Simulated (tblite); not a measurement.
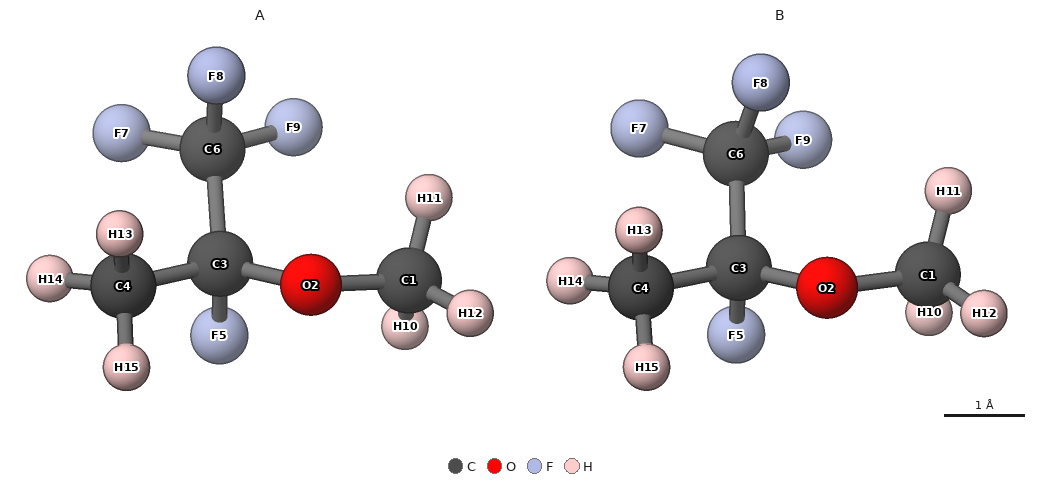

Two geometries of C₄H₆F₄O, drawn at one scale. One is the start of a relaxation, the other its converged end. The picture is a ball-and-stick view, seen at a tilt.

Computed with GFN2-xTB geometry optimisation, gas phase in tblite 0.8.0. 

### Which geometry has the lower energy?

Structure B is the relaxed one. F8 moves most after the best rigid fit: 0.33 Å. By element the largest moves are F 0.33 Å, H 0.19 Å, C 0.08 Å, O 0.08 Å. Near-neighbour distances that change, for instance: O2–C3 1.423 → 1.362 Å, C3–F5 1.359 → 1.394 Å, C6–F8 1.360 → 1.339 Å, C6–F7 1.351 → 1.337 Å. Bond angles that change, for instance: F5–C3–C6 110.2° → 104.6°, H13–C4–H15 105.9° → 109.4°, C1–O2–C3 114.3° → 117.7°. The energy falls by 4.43 kcal/mol in 57 geometry steps. Cost: 0.37 s on 1 thread of Arm Neoverse V1, on a shared host.
